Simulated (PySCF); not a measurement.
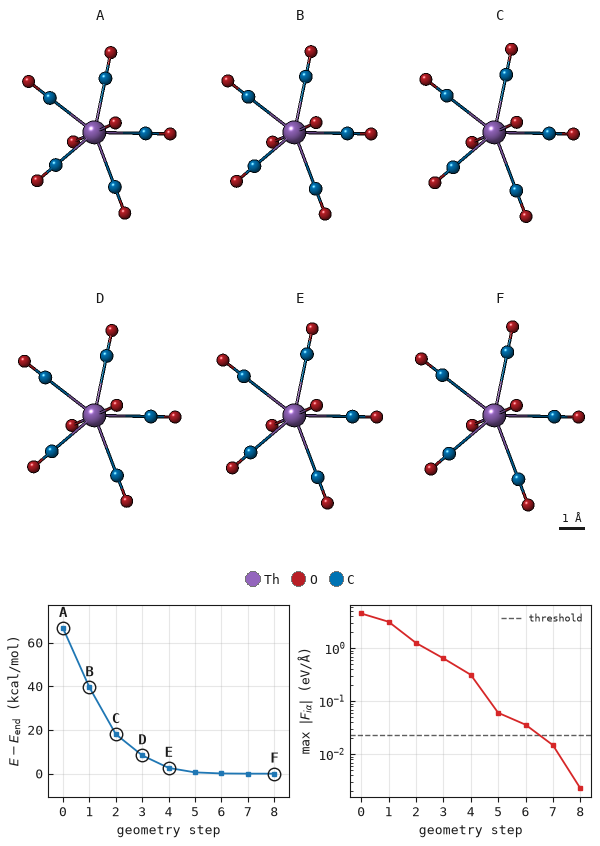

Frames of a relaxation of ThC5O7, marked on the history of the run. A ball-and-stick model, seen at a tilt.

Level of theory: RKS r2SCAN, Th Stuttgart RSC 1997 with ECP60, O def2-SVP, C def2-SVP; non-relativistic Hamiltonian with scalar-relativistic core potentials; density fitting (PySCF 2.14.0). Settings: symmetry kept (D5h).

### What happens along the run?

After 8 geometry steps the energy has fallen by 66.7 kcal/mol. Largest force component: 4.5 eV/Å at the start, 0.0023 eV/Å at the end. The largest moves after the best rigid fit, 0.41 Å, are those of C atoms. By element the largest moves are C 0.41 Å, O 0.39 Å. Th stays in place. Near-neighbour distances that change, for instance: C–Th 2.398 → 2.807 Å, O–Th 1.840 → 1.933 Å, C–O 1.150 → 1.132 Å. The run took 3.7 min on 4 threads of Arm Neoverse V1, with other jobs on the host, peak memory 3.1 GiB. From step 0 to 1: C atoms move most (0.08 Å), energy −27.2 kcal/mol. From step 1 to 2: O atoms move most (0.11 Å), energy −21.5 kcal/mol. From step 2 to 3: C and O atoms move most (0.08 Å), energy −9.69 kcal/mol. From step 3 to 4: C and O atoms move most (0.08 Å), energy −5.74 kcal/mol. From step 4 to 8: C and O atoms move most (0.09 Å), energy −2.64 kcal/mol.

| step | E − E(0), kcal/mol | largest force component, eV/Å |
| --- | --- | --- |
| 0 | 0.00 | 4.5387 |
| 1 | -27.16 | 3.1663 |
| 2 | -48.64 | 1.2619 |
| 3 | -58.34 | 0.6468 |
| 4 | -64.07 | 0.3163 |
| 5 | -66.12 | 0.0607 |
| 6 | -66.61 | 0.0362 |
| 7 | -66.70 | 0.0149 |
| 8 | -66.71 | 0.0023 |
